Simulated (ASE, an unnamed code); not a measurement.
# Settings and their price: CdS(110) slab, H on both faces (150 atoms)

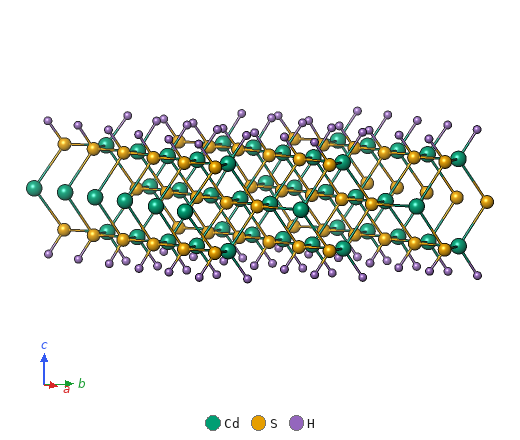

The cell (cadmium teal, sulfur orange, hydrogen purple). Some periodic images of atoms are drawn too.

The cell holds 150 atoms: 45 Cd, 45 S and 60 H. Cell: a = 20.570 Å, b = 17.454 Å, c = 18.890 Å, α = 90.0°, β = 90.0°, γ = 90.0°. It derives from CdS (zinc-blende). Zinc-blende CdS (a = 5.818 Å), (110) slab of 3 atomic planes, 5 x 3 surface cells, H on the broken bonds of both faces, 12 Å of vacuum; displaced by a Gaussian of 0.02 Å. Regions: slab, 90 atoms (45 Cd and 45 S); hydrogen, 60 atoms (60 H). Vacuum lies along c.

Geometry: as in the input.

Reference run: Kohn-Sham DFT, PBE, PAW (set soft_2), plane waves (unnamed code), cutoff 420 eV, Γ point, gaussian smearing of 0.025 eV.

| Property | Result |
| --- | --- |
| r.m.s. force component | 0.5687 eV/Å |
| SCF cycles | 9 |
| time | 25 s on 56 threads of Arm Neoverse N1, host not shared |

**Question.** The same geometry is run again with each of these changes. How far do the results move, and how long does each run take?
- band solver Davidson
- double precision throughout
- exchange-correlation on the plain grid
- looser SCF threshold
- tighter SCF threshold
- more empty bands
- Anderson mixing
- direct minimisation
- support functions low
- support functions medium
- support functions high
- support functions, mixed precision
- support functions, no search for missed states
- memory capped at 9.3 GiB

Each row is set against the plane-wave reference (Kohn-Sham DFT, PBE, PAW (set soft_2), plane waves; r.m.s. force component 0.569 eV/Å). Energies are set beside the reference only for runs with its functional, potentials and electron count. Times are for 56 threads of Arm Neoverse N1, host not shared.

```tsv
run	Δ force, r.m.s. (meV/Å)	share of r.m.s. force (%)	Δ energy (meV/atom)	cycles	time	host memory (GiB)
reference	-	-	-	9	25 s	12
band solver Davidson	0.007	0.0012	0	9	59 s	14
double precision throughout	0	0	0	9	58 s	9.7
exchange-correlation on the plain grid	0.215	0.0378	-0.0076	9	25 s	11
looser SCF threshold	0.025	0.0043	0	7	22 s	12
tighter SCF threshold	0.003	5.0e-4	0	11	29 s	12
more empty bands	0.002	4.0e-4	0	9	29 s	14
Anderson mixing	0.003	5.0e-4	0	11	26 s	12
direct minimisation	0.006	0.0011	0	7	3 min	15
support functions low	2.11	0.372	-1.86	11	40 s	8.3
support functions medium	1.96	0.345	-1.86	13	44 s	8.4
support functions high	1.95	0.343	-1.87	18	2 min	13
support functions, mixed precision	1.96	0.345	-1.86	13	44 s	7.5
support functions, no search for missed states	1.96	0.345	-1.86	13	41 s	7.8
memory capped at 9.3 GiB	0.009	0.0015	0	11	97 s	6.3
```

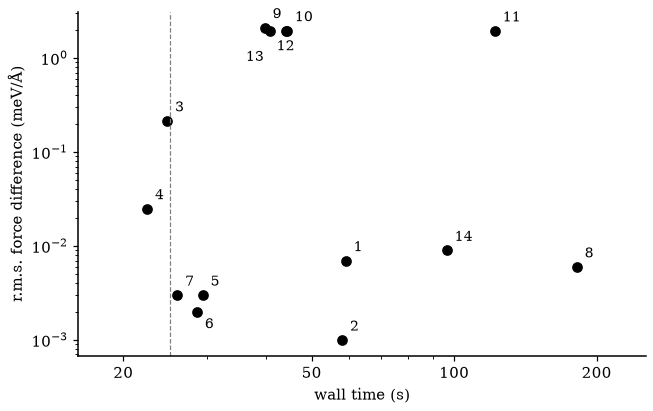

Force difference from the reference against wall time; the dashed line marks the reference's time. Points: 1 band solver Davidson; 2 double precision throughout; 3 exchange-correlation on the plain grid; 4 looser SCF threshold; 5 tighter SCF threshold; 6 more empty bands; 7 Anderson mixing; 8 direct minimisation; 9 support functions low; 10 support functions medium; 11 support functions high; 12 support functions, mixed precision; 13 support functions, no search for missed states; 14 memory capped at 9.3 GiB.

Double precision throughout had no effect here: forces stay within 0.002 meV/Å and the energy within 0.002 meV/atom. Among numerical settings that move the forces the force difference runs from 0.002 meV/Å (more empty bands) to 2.1 meV/Å (support functions low). At 150 atoms the fastest of the runs at a preset level, support functions low, takes 1.6 times the time of plane waves, in 11 SCF cycles against 9. Differences between support functions and plane waves include what basis error the plane-wave run still has. The force difference hardly changes among these support-function runs, which points to the basis of the plane-wave reference as its main source. 

[Logs are printed without paths, hosts, clocks, repeated set-up lines and the standing remarks that a program may print on its own settings, such as how far it seeks lower states.]

[Hosts, paths, dates, database ids (printed as entryN), source tags and the programs' standing remarks are cut or masked in the printed files.]
